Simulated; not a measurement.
**BH₃O₂: a reaction over two bond lengths**

A grid of calculations on BH3O2, to see where the energy is lowest and how it rises around there.

Computed with an electronic-structure code. Level: RKS wB97X-V/def2-SVP.

**1. Reference: BH₃O₂ by itself**

Contents of input.yaml:

```yaml
crystal:
  periodic: [false, false, false]
  atoms:
    - { symbol: B, position_ang: [-0.507228, 0.14745, -0.525637] }
    - { symbol: O, position_ang: [0.586574, 0.337285, 0.824013] }
    - { symbol: O, position_ang: [-0.917813, -1.033301, -0.201335] }
    - { symbol: H, position_ang: [-0.047237, -0.767582, 0.699338] }
    - { symbol: H, position_ang: [-0.630575, 1.045849, -1.320152] }
    - { symbol: H, position_ang: [1.516378, 0.270399, 0.523772] }
basis:
  gaussian: { orbitals: def2-SVP }
hamiltonian:
  xc: { name: wB97X-V }
output:
  forces: true
relax:
  f_tol: 0.02
  max_steps: 120
  constraints: [{ distance: [1, 3] }, { distance: [0, 1] }, { distance: [2, 3] }]
  escape_saddle: false
```

Command:

```sh
dft run input.yaml --threads 1 --pin off --max-ram 2560MiB --backend cpu --events-out ev --progress --plain --runs-dir out
```

Log, shortened:

```text
Warning: RAYON_NUM_THREADS=1 ignored (pool sized by the plan → 1); use --threads N
[...]
Functional definition: wB97X-V
[...]
      + integral(e_c_pw_opposite_spin*poly(b97_u_opposite, cos0, cos1)) + vv10(b, c)
613 factors; integrals over basis functions are off by at most 2.2e-4 eV
169 factors; integrals over basis functions are off by at most 8.8e-7 eV
[...]
mean field -4814.11456083 eV, -176.9154469865 hartree, gradient 6.1e-5 eV, S^2 0.000000; 0 other end points of the search recorded, 0 dependent functions left out
[...]
reference -4814.11455954 eV, -176.9154469391 hartree; 12, 12 occupied and 45, 45 virtual orbitals, 613 factors
relax step   1: F+E_penalty+E_count = -4814.11456083 eV  Δ(F+E_penalty+E_count) = +0.000e0 eV  max|allowed force component| = 5.617e-1 eV/Å  Δτ_max = 0.0000 Å  (25 SCF iters, accepted)
[...]
relax step   5: F+E_penalty+E_count = -4814.12329546 eV  Δ(F+E_penalty+E_count) = -2.291e-4 eV  max|allowed force component| = 3.219e-2 eV/Å  Δτ_max = 0.0067 Å  (25 SCF iters, accepted)
[...]
relax step   6: F+E_penalty+E_count = -4814.12341903 eV  Δ(F+E_penalty+E_count) = -1.236e-4 eV  max|allowed force component| = 2.307e-3 eV/Å  Δτ_max = 0.0074 Å  (25 SCF iters, accepted)
  distance O 1 - H 3 held at 1.279840 Å   reaction = +4.1116e-1 eV/Å
  distance B 0 - O 1 held at 1.747568 Å   reaction = +1.9302e0 eV/Å
  distance O 2 - H 3 held at 1.280516 Å   reaction = +5.8062e-1 eV/Å
613 factors; integrals over basis functions are off by at most 2.2e-4 eV
169 factors; integrals over basis functions are off by at most 8.7e-7 eV
mean field -4814.12341903 eV, -176.9157725192 hartree, gradient 2.3e-5 eV, S^2 0.000000; 1 other end points of the search recorded, 0 dependent functions left out
[...]
reference -4814.12341773 eV, -176.9157724716 hartree; 12, 12 occupied and 45, 45 virtual orbitals, 613 factors
Total energy: -4814.12341773 eV, -176.9157724716 hartree
Atom 0 at    -0.516056     0.146869    -0.528578 Å, force     1.223021     0.200884     1.479803 eV/Å
Atom 1 at     0.592356     0.330412     0.809978 Å, force    -1.427532    -0.556223    -1.515350 eV/Å
Atom 2 at    -0.920271    -1.024074    -0.201796 Å, force     0.394771     0.111561     0.409280 eV/Å
Atom 3 at    -0.046836    -0.772944     0.700293 Å, force    -0.190609     0.242747    -0.376089 eV/Å
Atom 4 at    -0.629952     1.040318    -1.317777 Å, force     0.001501     0.000993     0.000806 eV/Å
Atom 5 at     1.520858     0.279520     0.537879 Å, force    -0.001152     0.000037     0.001549 eV/Å
Dipole moment:     0.451500     0.177688    -0.102116 e Å
```

Wall time 28 s (1 thread of Arm Neoverse V1, shared host); peak memory 0.14 GiB.

Step by step:

| step | energy from step 1 (eV) | largest force component (eV/Å) |
| --- | --- | --- |
| 1 | 0.0000 | 0.5617 |
| 2 | -0.0059 | 0.2403 |
| 3 | -0.0083 | 0.0481 |
| 4 | -0.0085 | 0.0214 |
| 5 | -0.0087 | 0.0322 |
| 6 | -0.0089 | 0.0023 |

Bond lengths before and after, largest changes first:

| bond | before (Å) | after (Å) | change (Å) |
| --- | --- | --- | --- |
| O2–H6 | 0.979 | 0.969 | -0.010 |
| B1–O3 | 1.291 | 1.281 | -0.010 |
| B1–H5 | 1.206 | 1.198 | -0.008 |

**2. Setting up the map**

The axes are (1) distance O2–H4 (bond that forms): 9 values from 0.873 to 2.373 Å; (2) distance B1–O2 (bond that breaks): 9 values from 1.350 to 3.150 Å.

Relaxed at each point: all other coordinates. Energies count from a guessed transition structure relaxed with its forming and breaking bonds held. Points are written as (first, second).

Of the runs on the grid, 3 are shown in the steps below; the others differ only in the two coordinates.

**3. Point (1.707 Å, 2.606 Å)**

Contents of input.yaml:

```yaml
crystal:
  periodic: [false, false, false]
  atoms:
    - { symbol: B, position_ang: [-0.765073, 0.129884, -0.786169] }
    - { symbol: O, position_ang: [0.924982, 0.370041, 1.182912] }
    - { symbol: O, position_ang: [-0.877514, -0.98532, -0.174136] }
    - { symbol: H, position_ang: [-0.143752, -0.838368, 0.624874] }
    - { symbol: H, position_ang: [-0.876045, 1.064916, -1.513928] }
    - { symbol: H, position_ang: [1.7375, 0.258946, 0.66645] }
basis:
  gaussian: { orbitals: def2-SVP }
hamiltonian:
  xc: { name: wB97X-V }
output:
  forces: true
relax:
  f_tol: 0.02
  max_steps: 50
  escape_saddle: false
  constraints: [{ distance: [1, 3] }, { distance: [0, 1] }]
scf:
  lower_state_search: "off"
```

Command:

```sh
dft run input.yaml --threads 1 --pin off --max-ram 2560MiB --backend cpu --events-out ev --progress --plain --runs-dir out
```

Log, shortened:

```text
Warning: RAYON_NUM_THREADS=1 ignored (pool sized by the plan → 1); use --threads N
[...]
[... 1 set-up line as earlier in the session ...]
[...]
      + integral(e_c_pw_opposite_spin*poly(b97_u_opposite, cos0, cos1)) + vv10(b, c)
[...]
613 factors; integrals over basis functions are off by at most 3.6e-4 eV
169 factors; integrals over basis functions are off by at most 1.2e-6 eV
[...]
mean field -4811.74650008 eV, -176.8284223592 hartree, gradient 1.7e-6 eV, S^2 0.000000; 0 other end points of the search recorded, 0 dependent functions left out
[...]
reference -4811.74649871 eV, -176.8284223087 hartree; 12, 12 occupied and 45, 45 virtual orbitals, 613 factors
relax step   1: F+E_penalty+E_count = -4811.74650008 eV  Δ(F+E_penalty+E_count) = +0.000e0 eV  max|allowed force component| = 1.007e0 eV/Å  Δτ_max = 0.0000 Å  (17 SCF iters, accepted)
[...]
  distance O 1 - H 3 held at 1.707001 Å   reaction = +1.7749e0 eV/Å
  distance B 0 - O 1 held at 2.606001 Å   reaction = +1.7707e0 eV/Å
Total energy: -4811.78235967 eV, -176.8297401746 hartree
Atom 0 at    -0.778854     0.145362    -0.786437 Å, force     1.167153     0.182055     1.319243 eV/Å
Atom 1 at     0.932197     0.406307     1.161756 Å, force    -2.259614    -1.446011    -1.904151 eV/Å
Atom 2 at    -0.852743    -0.962319    -0.196181 Å, force    -0.005302    -0.009231     0.002378 eV/Å
Atom 3 at    -0.125304    -0.812671     0.605308 Å, force     1.097321     1.269780     0.577840 eV/Å
Atom 4 at    -0.959530     1.042757    -1.542411 Å, force    -0.002192     0.000726     0.001374 eV/Å
Atom 5 at     1.784332     0.180663     0.757968 Å, force     0.002634     0.002682     0.003316 eV/Å
Dipole moment:    -0.394546    -0.098128    -0.882471 e Å
Checks for a lower state left out: stability, starts, cluster_reference, orbital_swaps, neighbouring_geometries, increment
```

Run time: 18 s. Hardware: 1 thread of Arm Neoverse V1, shared host; peak memory 0.12 GiB.

Energy and force along the way: (the energy doesn't fall at every step)

| step | energy from step 1 (eV) | largest force component (eV/Å) |
| --- | --- | --- |
| 1 | 0.0000 | 1.0067 |
| 2 | 0.0289 | 1.6017 |
| 3 | -0.0261 | 0.5656 |
| 4 | -0.0353 | 0.1067 |
| 5 | -0.0357 | 0.0534 |
| 6 | -0.0359 | 0.0092 |

Bond lengths before and after, largest changes first:

| bond | before (Å) | after (Å) | change (Å) |
| --- | --- | --- | --- |
| B1–O3 | 1.277 | 1.257 | -0.020 |
| B1–H5 | 1.190 | 1.187 | -0.003 |
| O3–H4 | 1.095 | 1.093 | -0.002 |
| O2–H6 | 0.969 | 0.970 | +0.000 |

That is 226 kJ/mol from the zero.

**4. The run at (2.373 Å, 1.350 Å)**

Contents of input.yaml:

```yaml
crystal:
  periodic: [false, false, false]
  atoms:
    - { symbol: B, position_ang: [-0.188176, 0.156815, -0.288269] }
    - { symbol: O, position_ang: [0.891814, 0.249944, 0.516374] }
    - { symbol: O, position_ang: [-1.041501, -0.879898, -0.099838] }
    - { symbol: H, position_ang: [-0.739966, -1.467769, 0.650103] }
    - { symbol: H, position_ang: [-0.422322, 0.956755, -1.164545] }
    - { symbol: H, position_ang: [1.500251, 0.984255, 0.386175] }
basis:
  gaussian: { orbitals: def2-SVP }
hamiltonian:
  xc: { name: wB97X-V }
output:
  forces: true
relax:
  f_tol: 0.02
  max_steps: 50
  escape_saddle: false
  constraints: [{ distance: [1, 3] }, { distance: [0, 1] }]
scf:
  lower_state_search: "off"
```

Command:

```sh
dft run input.yaml --threads 1 --pin off --max-ram 2560MiB --backend cpu --events-out ev --progress --plain --runs-dir out
```

Log, shortened:

```text
Warning: RAYON_NUM_THREADS=1 ignored (pool sized by the plan → 1); use --threads N
[...]
[... 1 set-up line as earlier in the session ...]
[...]
      + integral(e_c_pw_opposite_spin*poly(b97_u_opposite, cos0, cos1)) + vv10(b, c)
[...]
610 factors; integrals over basis functions are off by at most 2.6e-4 eV
169 factors; integrals over basis functions are off by at most 8.6e-7 eV
[...]
mean field -4816.63778734 eV, -177.0081738502 hartree, gradient 2.9e-6 eV, S^2 0.000000; 0 other end points of the search recorded, 0 dependent functions left out
[...]
reference -4816.63778602 eV, -177.0081738021 hartree; 12, 12 occupied and 45, 45 virtual orbitals, 610 factors
relax step   1: F+E_penalty+E_count = -4816.63778734 eV  Δ(F+E_penalty+E_count) = +0.000e0 eV  max|allowed force component| = 1.152e0 eV/Å  Δτ_max = 0.0000 Å  (13 SCF iters, accepted)
[...]
  distance O 1 - H 3 held at 2.373000 Å   reaction = -4.6486e-2 eV/Å
  distance B 0 - O 1 held at 1.350001 Å   reaction = -6.8532e-1 eV/Å
Total energy: -4816.67752904 eV, -177.0096343310 hartree
Atom 0 at    -0.172385     0.148711    -0.268390 Å, force    -0.542108    -0.029002    -0.419387 eV/Å
Atom 1 at     0.906627     0.238963     0.537891 Å, force     0.579848     0.078710     0.407512 eV/Å
Atom 2 at    -1.040108    -0.881716    -0.097161 Å, force    -0.004759    -0.011579     0.006139 eV/Å
Atom 3 at    -0.753737    -1.454070     0.627117 Å, force    -0.033985    -0.032519    -0.000015 eV/Å
Atom 4 at    -0.407161     0.950358    -1.146656 Å, force     0.003068    -0.004124     0.006143 eV/Å
Atom 5 at     1.466864     0.997856     0.347197 Å, force    -0.002064    -0.001486    -0.000393 eV/Å
Dipole moment:     0.310703     0.119741     0.151953 e Å
Checks for a lower state left out: stability, starts, cluster_reference, orbital_swaps, neighbouring_geometries, increment
```

Wall time 14 s (1 thread of Arm Neoverse V1, shared host); peak memory 0.12 GiB.

On the map this point reads −246 kJ/mol.

**5. The run at (1.920 Å, 3.150 Å)**

Contents of input.yaml:

```yaml
crystal:
  periodic: [false, false, false]
  atoms:
    - { symbol: B, position_ang: [-0.960108, 0.128076, -0.961404] }
    - { symbol: O, position_ang: [1.145569, 0.476558, 1.355315] }
    - { symbol: O, position_ang: [-0.803712, -0.860551, -0.254083] }
    - { symbol: H, position_ang: [-0.096802, -0.747128, 0.55188] }
    - { symbol: H, position_ang: [-1.206281, 1.005445, -1.717445] }
    - { symbol: H, position_ang: [1.921431, -0.002299, 1.025734] }
basis:
  gaussian: { orbitals: def2-SVP }
hamiltonian:
  xc: { name: wB97X-V }
output:
  forces: true
relax:
  f_tol: 0.02
  max_steps: 50
  escape_saddle: false
  constraints: [{ distance: [1, 3] }, { distance: [0, 1] }]
scf:
  lower_state_search: "off"
```

Command:

```sh
dft run input.yaml --threads 1 --pin off --max-ram 2560MiB --backend cpu --events-out ev --progress --plain --runs-dir out
```

Log, shortened:

```text
Warning: RAYON_NUM_THREADS=1 ignored (pool sized by the plan → 1); use --threads N
[...]
[... 1 set-up line as earlier in the session ...]
[...]
      + integral(e_c_pw_opposite_spin*poly(b97_u_opposite, cos0, cos1)) + vv10(b, c)
[...]
609 factors; integrals over basis functions are off by at most 3.1e-4 eV
169 factors; integrals over basis functions are off by at most 1.3e-6 eV
[...]
mean field -4810.59947113 eV, -176.7862698226 hartree, gradient 6.4e-6 eV, S^2 0.000000; 0 other end points of the search recorded, 0 dependent functions left out
[...]
reference -4810.59946969 eV, -176.7862697696 hartree; 12, 12 occupied and 45, 45 virtual orbitals, 609 factors
relax step   1: F+E_penalty+E_count = -4810.59947113 eV  Δ(F+E_penalty+E_count) = +0.000e0 eV  max|allowed force component| = 7.342e-1 eV/Å  Δτ_max = 0.0000 Å  (18 SCF iters, accepted)
[...]
  distance O 1 - H 3 held at 1.920000 Å   reaction = +2.4359e0 eV/Å
  distance B 0 - O 1 held at 3.150000 Å   reaction = +8.7217e-1 eV/Å
Total energy: -4810.61996214 eV, -176.7870228532 hartree
Atom 0 at    -0.956537     0.127875    -0.962894 Å, force     0.576263     0.077673     0.648588 eV/Å
Atom 1 at     1.135017     0.428297     1.373268 Å, force    -2.182139    -1.607316    -1.661706 eV/Å
Atom 2 at    -0.840768    -0.873246    -0.244845 Å, force    -0.005833    -0.003080    -0.003641 eV/Å
Atom 3 at    -0.126964    -0.777761     0.573750 Å, force     1.604717     1.528600     1.016297 eV/Å
Atom 4 at    -1.159964     1.017344    -1.718318 Å, force     0.004957     0.005347     0.001413 eV/Å
Atom 5 at     1.949313     0.077591     0.979036 Å, force     0.002036    -0.001224    -0.000950 eV/Å
Dipole moment:    -0.793491    -0.177673    -1.269170 e Å
Checks for a lower state left out: stability, starts, cluster_reference, orbital_swaps, neighbouring_geometries, increment
```

Run time: 20 s. Hardware: 1 thread of Arm Neoverse V1, shared host; peak memory 0.12 GiB.

The steps of the relaxation: (the energy doesn't fall at every step)

| step | energy from step 1 (eV) | largest force component (eV/Å) |
| --- | --- | --- |
| 1 | 0.0000 | 0.7342 |
| 2 | 0.0658 | 1.8683 |
| 3 | -0.0147 | 0.5026 |
| 4 | -0.0184 | 0.2401 |
| 5 | -0.0199 | 0.0672 |
| 6 | -0.0201 | 0.0688 |
| 7 | -0.0205 | 0.0060 |

Bonds that changed most:

| bond | before (Å) | after (Å) | change (Å) |
| --- | --- | --- | --- |
| O3–H4 | 1.078 | 1.090 | +0.012 |
| B1–O3 | 1.226 | 1.237 | +0.012 |
| O2–H6 | 0.969 | 0.970 | +0.001 |
| B1–H5 | 1.184 | 1.185 | +0.001 |

Energy on the map's scale: 338 kJ/mol.

**6. All points together**

81 points were computed. Energies in kJ/mol, from a guessed transition structure relaxed with its forming and breaking bonds held:

```
distance B1–O2 (bond that breaks) (Å) ↓, distance O2–H4 (bond that forms) (Å) →  0.873  0.984  1.138  1.313  1.504  1.707  1.920  2.142  2.373
                                                                          3.150    −28    −55     −5     92    196    278    338    379    403
                                                                          2.873    −31    −59     −9     88    189    260    305    331    346
                                                                          2.606    −34    −61    −12     85    175    226    252    267    275
                                                                          2.350    −34    −62    −13     81    145    170    181    187    191
                                                                          2.107    −32    −60    −13     65     92     95     93     89     86
                                                                          1.878    −28    −57    −12     26     19      2    −14    −24    −30
                                                                          1.668    −19    −50    −16    −26    −65    −99   −122   −136   −143
                                                                          1.484      8    −24     −9    −71   −130   −172   −201   −218   −225
                                                                          1.350     66     33     12    −70   −139   −189   −221   −240   −246
```

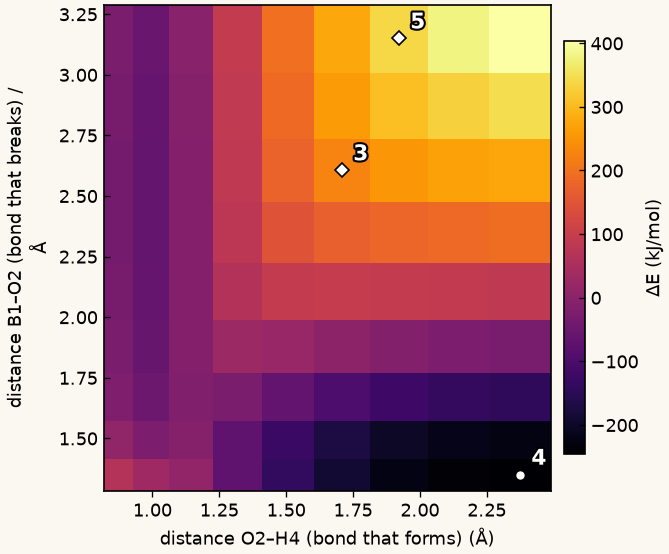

The map; numbers mark the steps of this session that print a point's run. The picture shows one coloured cell a grid point.

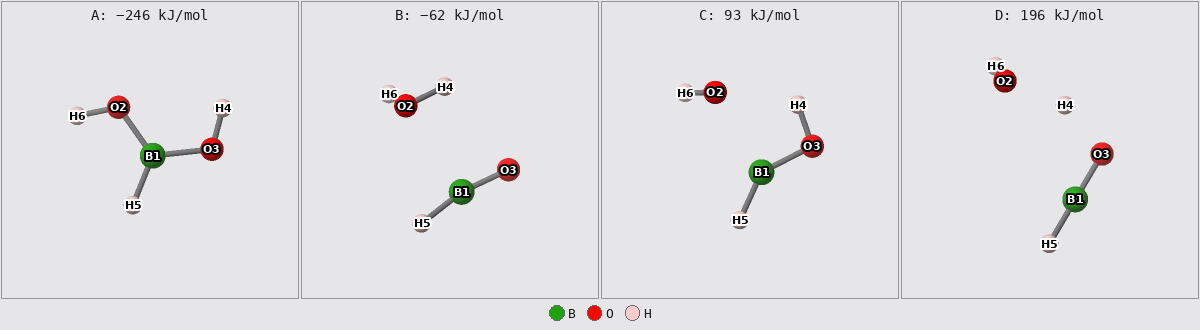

Structures on the grid, at one scale: A at (2.373 Å, 1.350 Å); B at (0.984 Å, 2.350 Å); C at (1.920 Å, 2.107 Å); D at (1.504 Å, 3.150 Å).

The dipole moment (D) at each point:

```
distance B1–O2 (bond that breaks) (Å) ↓, distance O2–H4 (bond that forms) (Å) →  0.873  0.984  1.138  1.313  1.504  1.707  1.920  2.142  2.373
                                                                          3.150    1.8    1.9    2.2    2.9    4.8    6.4    7.2    7.2    6.6
                                                                          2.873    1.3    1.5    1.6    2.3    4.3    5.7    6.0    5.7    5.4
                                                                          2.606    1.6    1.6    1.6    1.9    3.9    4.7    4.6    4.4    4.2
                                                                          2.350    2.5    2.4    2.1    1.9    3.2    3.4    3.3    3.2    2.8
                                                                          2.107    3.7    3.5    3.0    1.9    2.4    2.4    2.3    2.0    1.9
                                                                          1.878    4.9    4.6    3.8    2.0    1.9    1.7    1.3    1.1    1.0
                                                                          1.668    5.9    5.7    3.5    2.5    2.1    1.7    1.3    0.9    0.5
                                                                          1.484    6.8    6.6    4.0    3.0    2.5    2.1    1.8    1.4    1.1
                                                                          1.350    7.5    7.2    4.3    3.5    3.0    2.7    2.3    2.1    1.8
```

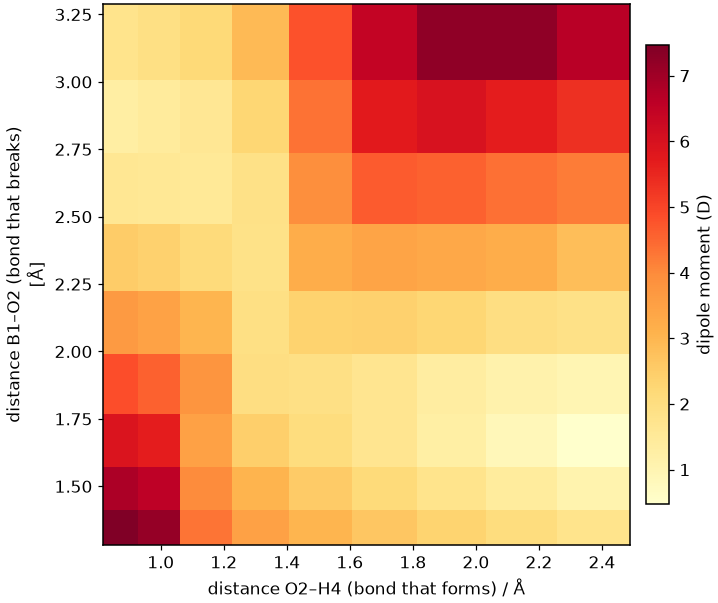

The dipole moment over the grid. Drawn: one coloured cell a grid point.

**7. What came out**

```
               quantity                                                                            value
           lowest point                                                  (2.373 Å, 1.350 Å), −246 kJ/mol
 highest computed point                                  (2.373 Å, 3.150 Å), 650 kJ/mol above the lowest
      dipole moment (D)  0.5 at (2.373 Å, 1.668 Å) to 7.5 at (0.873 Å, 1.350 Å); 1.8 at the lowest point
time for the whole task                                                  29 min on 1 thread, shared host
```

**Reading.** The lowest computed point is at (2.373 Å, 1.350 Å), −246 kJ/mol from a guessed transition structure relaxed with its forming and breaking bonds held. It lies at the edge of the scanned range, so the true minimum may lie outside. The highest computed point, (2.373 Å, 3.150 Å), lies 650 kJ/mol above the lowest. Between some neighbouring points the energy changes steeply; a change of electronic state there was not ruled out. The reference is spin-restricted, so regions with a bond pulled apart lie too high.
